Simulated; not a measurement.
System: the Pa³⁺ ion, configuration [Rn] 6d1 7s1 (high spin). Theory: scalar-relativistic Kohn-Sham, PBE, spin-polarised, spherical densities, point nucleus (computed with the in-house radial solver).

Wanted: the reduced density gradient s and the kinetic indicator α = (τ − τW)/τunif, the ingredients of GGAs and meta-GGAs.

s starts near 1.32 at the inner end, has maxima between the shells at r = 0.012 bohr (0.74), 0.059 bohr (0.48), 0.17 bohr (0.46), 0.44 bohr (0.54) and 1.1 bohr (0.62), and grows in the tail, to 2.4 at 4.0 bohr. α peaks at r = 0.020 bohr (1.4), 0.079 bohr (1.3), 0.20 bohr (1.5), 0.51 bohr (1.4), 1.1 bohr (1.3) and 2.8 bohr (1.3), where shells overlap, and is small where one s orbital dominates.

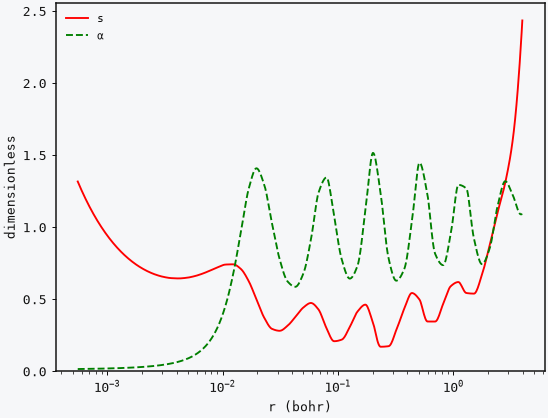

Timing: the run behind this took 0.34 s on one thread (processor not recorded).
